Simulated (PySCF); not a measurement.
Run report: N⁺, atomic calculation

System: N⁺, configuration 1s2 2s2 2p2, multiplicity 3.
Method: unrestricted PBE0, aug-cc-pVDZ, non-relativistic, point nucleus (PySCF).

The input:
```python
from pyscf import gto, scf, dft, mp, cc
import basis_set_exchange as bse
mol = gto.M(atom="N 0 0 0", charge=1, spin=2, symmetry="D2h",
            basis=gto.basis.parse(bse.get_basis("aug-cc-pVDZ", elements=["N"], fmt="nwchem", header=False)))
mf = dft.UKS(mol, xc="PBE0")
mf.irrep_nelec = {'Ag': (2, 2), 'B1u': (1, 0), 'B2u': (1, 0)}
mf.kernel()
```

The script is an equivalent of what the driver set up; the driver computed the properties (radii, ⟨L²⟩, response) afterwards. It also set what the script leaves out: max_cycle = 50, level_shift = 0.1, guess = minao. It held the occupations shell by shell, which the script's counts by irreducible representation don't always enforce.

Hardware: 1 thread of INTEL XEON PLATINUM @ 2.30GHz, 23 GiB of memory available, shared host.

The run was one of a batch that the task file lists, launched with:
```bash
OMP_NUM_THREADS=1 python <driver script> TASK.json OUT
```

The program's output (extracts):
```
damping factor = 0
level_shift factor = 0.1
DIIS = <class 'pyscf.scf.diis.CDIIS'>
diis_start_cycle = 1
diis_space = 10
diis_damp = 0
SCF conv_tol = 1e-09
SCF conv_tol_grad = None
number electrons alpha = 4  beta = 2
irrep_nelec {'Ag': (2, 2), 'B1g': (0, 0), 'B2g': (0, 0), 'B3g': (0, 0), 'B1u': (1, 0), 'B2u': (1, 0), 'B3u': (0, 0)}
XC functionals = PBE0
    C. Adamo and V. Barone.,  J. Chem. Phys. 110, 6158 (1999)
    M. Ernzerhof and G. E. Scuseria.,  J. Chem. Phys. 110, 5029 (1999)
alpha HOMO (B2u) = -0.147917802399688  LUMO (B3u) = -0.147917802399687

WARN: HOMO -0.147917802399688 >= LUMO -0.147917802399688

cycle= 1 E= -53.8612705906576  delta_E= 0.427  |g|= 0.439  |ddm|= 1.22
alpha HOMO (B2u) = -1.04651512508136  LUMO (B3u) = -0.791955649696441
  HOMO = -1.04651512508  LUMO = -0.791955649696  gap/eV = 6.92692
cycle= 2 E= -53.987716163969  delta_E= -0.126  |g|= 0.104  |ddm|= 1.55
alpha HOMO (B1u) = -0.894951771142989  LUMO (B3u) = -0.617161502486609
  HOMO = -0.894951771143  LUMO = -0.617161502487  gap/eV = 7.55906
cycle= 3 E= -53.9930165618341  delta_E= -0.0053  |g|= 0.0128  |ddm|= 0.425
alpha HOMO (B1u) = -0.891225078415347  LUMO (B3u) = -0.60920000571867
  HOMO = -0.891225078415  LUMO = -0.609200005719  gap/eV = 7.67429
cycle= 4 E= -53.9931170238023  delta_E= -0.0001  |g|= 0.00109  |ddm|= 0.058
alpha HOMO (B1u) = -0.891717462404216  LUMO (B3u) = -0.609564359664586
  HOMO = -0.891717462404  LUMO = -0.609564359665  gap/eV = 7.67778
cycle= 5 E= -53.9931181410795  delta_E= -1.12e-06  |g|= 0.000109  |ddm|= 0.00472
alpha HOMO (B1u) = -0.891728030993025  LUMO (B3u) = -0.609579002552114
  HOMO = -0.891728030993  LUMO = -0.609579002552  gap/eV = 7.67767
cycle= 6 E= -53.9931181545021  delta_E= -1.34e-08  |g|= 1.33e-05  |ddm|= 0.000427
alpha HOMO (B1u) = -0.891727339008221  LUMO (B3u) = -0.609580169876182
  HOMO = -0.891727339008  LUMO = -0.609580169876  gap/eV = 7.67762
cycle= 7 E= -53.9931181547081  delta_E= -2.06e-10  |g|= 1.12e-06  |ddm|= 3.63e-05
converged SCF energy = -53.9931181547081  <S^2> = 2.0025664  2S+1 = 3.0017104
```

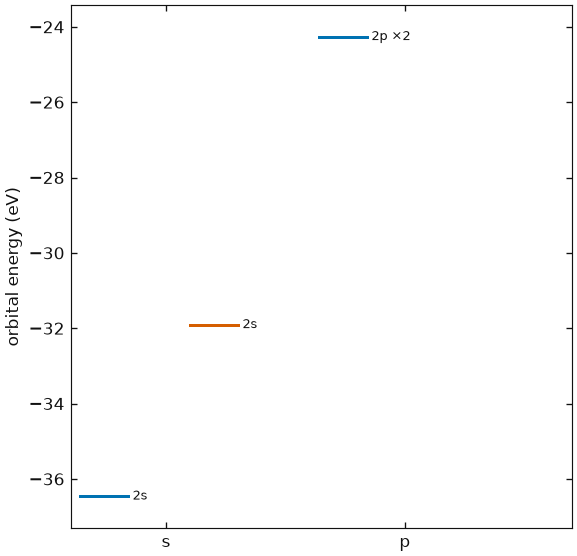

Figure 1. Orbital energies of the mean field, from the top down to −36.5 eV, by angular momentum, α spin at the left of each column and β at the right; ×n counts the orbitals under one label. The highest filled orbital is 2p α at −24.3 eV, the lowest empty one p α at −16.6 eV.

Key numbers:

```
      quantity               value
       outcome           converged
  total energy  −53.993118 hartree
kinetic energy   53.709688 hartree
          ⟨S²⟩               2.003
          ⟨L²⟩                2.01
SCF iterations                   7
```

Remarks:

To bear in mind: level shift left on, which raises the virtual orbital energies.

Cost: the PySCF run behind this took 0.08 s on one thread of Intel Xeon Platinum 8581C. The machine was shared with other jobs, which can slow a run.
